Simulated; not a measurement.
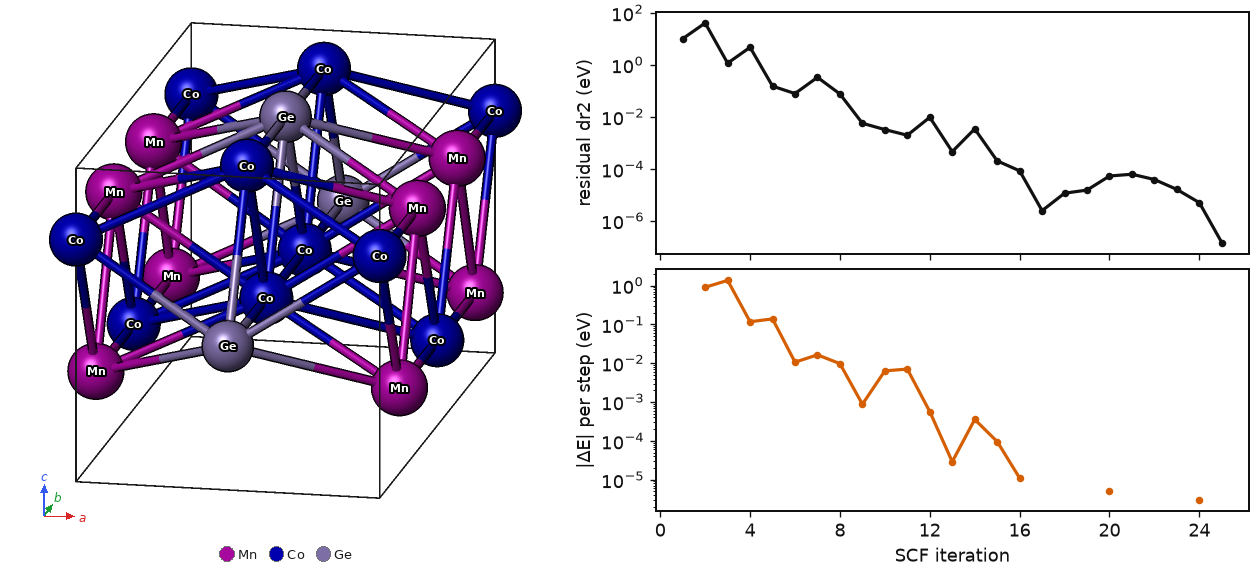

Beside the plot: the structure in its conventional cell.

The plot shows the SCF iterations of a calculation: density residual dr2, step-to-step change of the Harris–Foulkes energy. Energy differences below 3 × 10⁻⁶ eV aren't drawn.

Mn₂Co₃Ge (6 atoms in the cell), run with an electronic-structure code.

```
crystal:
  lattice:
    - [4.1341887943, 0.0, 0.0]
    - [0.0, 3.7890055738, 2.1664750644]
    - [0.0, -3.7890055738, 2.1664750644]
  atoms:
    - { symbol: Mn, position: [0.0, 0.5553246081, 0.9000708933], spin: 1.61, spin_axis: [0, 0, 1] }
    - { symbol: Mn, position: [0.0, 0.9000708933, 0.5553246081], spin: 1.61, spin_axis: [0, 0, 1] }
    - { symbol: Co, position: [0.5, 0.8768934343, 0.2098045295], spin: 1.11, spin_axis: [0, 0, 1] }
    - { symbol: Co, position: [0.5, 0.2098045295, 0.8768934343], spin: 1.11, spin_axis: [0, 0, 1] }
    - { symbol: Co, position: [0.0, 0.2280422074, 0.2280422074], spin: 1.11, spin_axis: [0, 0, 1] }
    - { symbol: Ge, position: [0.5, 0.5414127775, 0.5414127775] }
basis:
  ecutwfc: 420
kpoints:
  mp_grid: { grid: [10, 10, 10] }
hamiltonian:
  xc: pbe
  pseudopotentials: { kind: paw_fr }
scf:
  occupations: { method: gaussian, width: 0.1 }
  algorithm: density_mixing
output:
  forces: true
  eigenvalues: true
  stress: true
magnetization:
  noncollinear: true
  spin_orbit: true
```

Run as:
```bash
dft run input.yaml --threads 4 --pin off --max-ram 8192MiB --backend cpu --events-out ev --progress --plain --runs-dir out
```

Question: Was self-consistency reached?

Answer: It was still iterating, at step 25, when the time limit ended it. The residual goes from 10 at the first step to 1.5 × 10⁻⁷ at the last. The program keeps the magnetisation out of the quasi-Newton mixer until iteration 6 and then restarts the mixer with it.

Time and hardware: the run behind this (6 atoms in its input) was stopped at its time limit after 3.6 min of wall time on 4 threads of Intel Xeon 6975P-C (Granite Rapids), with a peak memory of 3.5 GiB. The host was shared, so the time is rough. The program was a development build.
